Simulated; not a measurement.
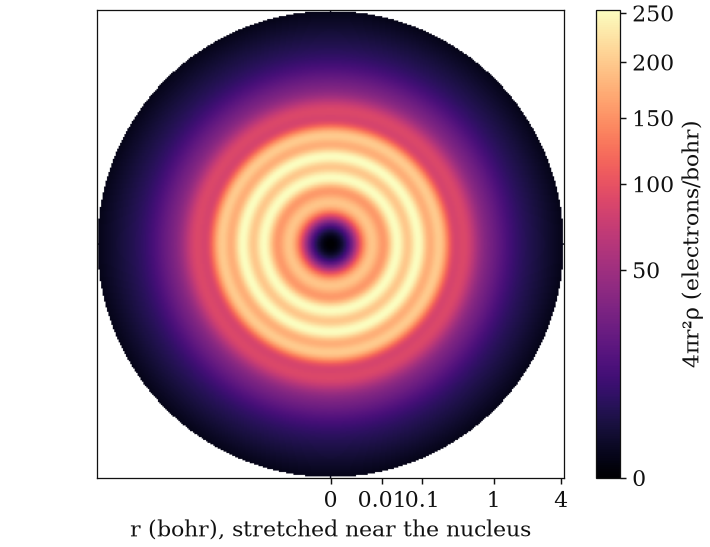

Fig. 1: The radial density 4πr²ρ as a disc about the nucleus, with the radius drawn as r to the power 0.25. There are 5 maxima, at r = 0.00434, 0.0282, 0.0837, 0.195 and 0.446 bohr, parted by minima at 0.0110, 0.0506, 0.142 and 0.365 bohr, inside which lie 1.8, 10.4, 30.2 and 62.7 electrons. The outermost maximum rises little above the minimum before it. The configuration has 7 principal shells, so not every shell has a maximum of its own.

**Og: atomic calculation**

System: the neutral oganesson atom in the configuration [Rn] 5f14 6d10 7s2 7p6. It sits in a hard spherical wall of radius 6 bohr.
Method: scalar-relativistic Kohn-Sham, PBE, spin-unpolarised, spherical densities, finite nucleus (the in-house radial solver).

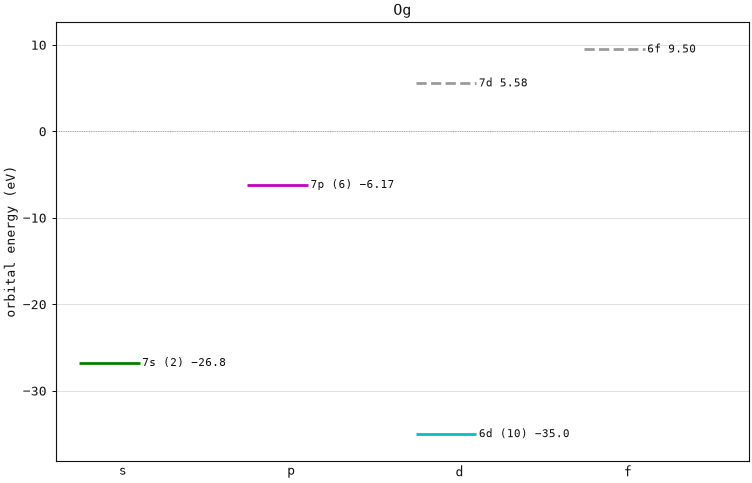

Fig. 2: The outer levels are drawn (occupations in brackets, empty levels dashed). The highest occupied level is 7p at −6.17 eV. From the top down the occupied levels run 7p (−6.17 eV), 7s (−26.8 eV), 6d (−35.0 eV).

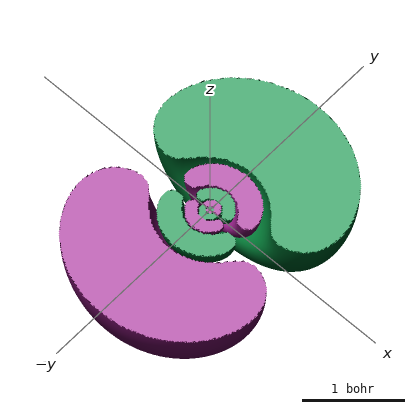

Fig. 3: One occupied orbital is shown. The surface of constant |ψ| that holds about 90 % of the electron is drawn, green where ψ is positive and pink where it is negative, with the half in front of the xy plane cut away and the cut face painted. The radial function comes from the spherical calculation and is multiplied by a real spherical harmonic; the overall sign is chosen so that the largest lobe of P(r) is positive; at the scalar-relativistic level it is the large component. It is 6p(y). It has the nodal plane xz and 4 radial nodes, at r = 0.0420, 0.119, 0.264 and 0.557 bohr; only the outer 3 can be made out at this scale. The outermost maximum of P² lies at 0.935 bohr, ⟨r⟩ = 1.00 bohr, 90 % of the charge lies within 1.41 bohr, and the eigenvalue is −110.8 eV, with 6 electrons in the shell.

Input and output of the run follow.

### Input file
```
Z 118
configuration [Rn] 5f14 6d10 7s2 7p6 6f0 7d0
relativity scalar-relativistic
functional pbe,pbe
spin unpolarised
nucleus finite rms 6.1352 fm
wall 6 bohr
c 137.035999084
```

Energies in input and log are in hartree, lengths in bohr (the nuclear radius in fm).

### Log
```
1s      1   2.0000       -8183.76019026
2s      1   2.0000       -1713.46244135
2p      1   6.0000       -1232.45332214
3s      1   2.0000        -465.68221045
3p      1   6.0000        -338.35154063
3d      1  10.0000        -269.72370264
4s      1   2.0000        -137.14717100
4p      1   6.0000         -96.05937214
4d      1  10.0000         -70.02429151
4f      1  14.0000         -46.97461452
5s      1   2.0000         -37.91530391
5p      1   6.0000         -24.04717936
5d      1  10.0000         -14.35616592
5f      1  14.0000          -5.65031254
6s      1   2.0000          -8.10595680
6p      1   6.0000          -4.07313212
6d      1  10.0000          -1.28560078
7s      1   2.0000          -0.98322757
7p      1   6.0000          -0.22666133
6f      1   0.0000           0.34913526
7d      1   0.0000           0.20495411
Etot -54157.11114256443
Ekin 75574.76535115668
Encl -147809.78382998105
Eh 18834.22751230162
Exc -756.3201760416664
err 1.2357582442152513e-08
it 14
```

### Results in brief

| quantity | value |
| --- | --- |
| outcome | converged |
| total energy | −54157.1111 hartree |
| kinetic energy | 75574.7654 hartree |
| electron–nucleus energy | −147809.7838 hartree |
| Hartree energy | 18834.2275 hartree |
| exchange–correlation energy | −756.320176 hartree |
| radius at density 0.001 e/bohr³ | 4.64 bohr |
| pressure on the wall | 3.84 GPa |
| SCF iterations | 14 |
| hardware | 1 CPU thread, shared host |

Run time: the run behind this needed 0.16 s of wall time on one thread (processor not recorded).
